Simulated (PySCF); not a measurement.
## Electronic structure of C2H11NSi2 (SMILES N[SiH2]CC[SiH3]) in real space

The calculation's input:

```
{"job": {"kind": "nmr", "xc": "PBE0", "basis": "pcSseg-1"}, "charge": 0, "multiplicity": 1}
N     -2.870540    -0.009096    -0.286188
Si    -1.391796     0.323280     0.537331
C     -0.069408    -0.682126    -0.383288
C      1.271356    -0.787521     0.341590
Si     2.251321     0.834037     0.461877
H     -3.110691    -0.962523    -0.504451
H     -3.697730     0.492809    -0.008919
H     -1.371083    -0.049567     1.965204
H     -1.215690     1.770190     0.405053
H      0.089634    -0.249955    -1.372845
H     -0.453895    -1.692279    -0.554923
H      1.103685    -1.184100     1.345711
H      1.895926    -1.526170    -0.171679
H      3.522646     0.552627     1.137961
H      2.529634     1.343282    -0.883777
H      1.509029     1.836055     1.227416
```

Launched as:

```sh
OMP_NUM_THREADS=1 python probes_run.py task.json out
```

Geometry: GFN2-xTB.

All numbers below come from PySCF 2.14.0, PBE0/pcSseg-1, SCF density, gas phase, non-relativistic.

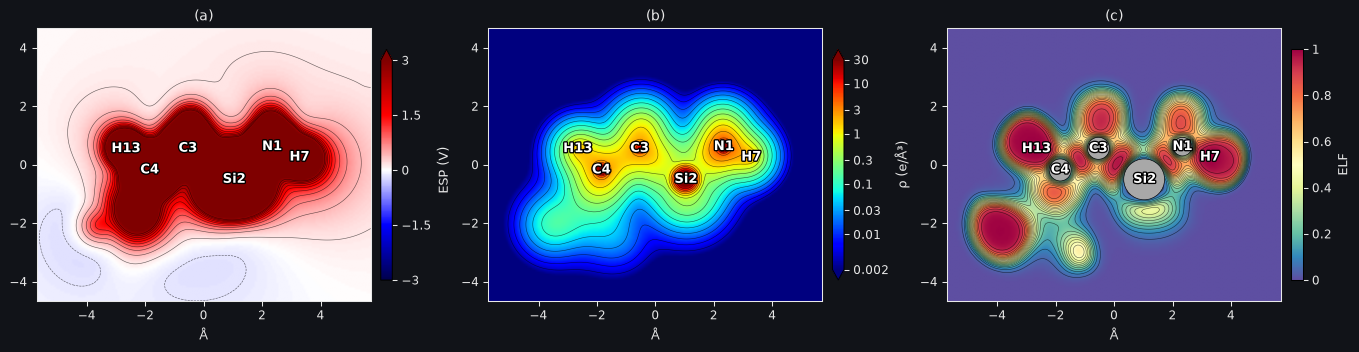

Figure 1. (a) molecular electrostatic potential; (b) electron density; (c) electron localisation function on the plane of atoms Si2, N1 and H7. Grey discs cover the atomic cores in the ELF map.

> What does the map show?

- The plane passes through N, Si, C and H nuclei.
- C–C (1.53 Å): the density is about 1.6 e/Å³ at the midpoint; the ELF peaks at about 0.95 between the atoms, as expected for localised, covalent bonding.
- Si–N (1.72 Å): ρ at the midpoint is about 1.1 e/Å³; the ELF peaks at about 0.90 between the atoms (a polar covalent bond).
- C–Si (1.90 Å): ρ at the midpoint is about 0.93 e/Å³; the ELF peaks at about 0.95 between the atoms: a shared electron pair.
- N–H (1.01 Å): the density is about 2.8 e/Å³ at the midpoint; the ELF climbs to about 1 towards the hydrogen, as it does in any bond to H; an ordinary covalent bond to hydrogen.
- C–H (1.10 Å): ρ at the midpoint is about 1.9 e/Å³; the ELF climbs to about 1 towards the hydrogen (an ordinary covalent bond to hydrogen).
- The potential has no marked negative region in this plane.

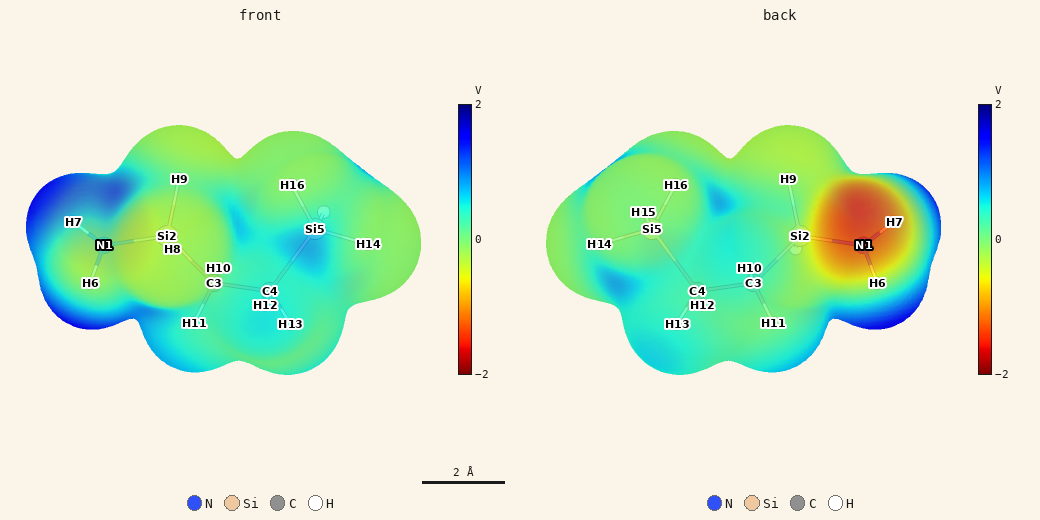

Figure 2. The electrostatic potential painted on the density surface at 0.002 e/bohr³, seen from the front and from behind; the colour scale runs from red (negative) to blue (positive).

> Describe the electrostatic potential map.

The most negative region (about −1.4 V) lies over N1, the most positive (about +1.6 V) over H6 and H7. N1 is a likely acceptor of a hydrogen bond.

The PBE0/pcSseg-1 NMR shielding run behind this (16 atoms in its input) needed 52 s of wall time on one thread of Intel Xeon at 2.7 GHz, with a peak memory of 0.69 GiB. The host was shared with other jobs.
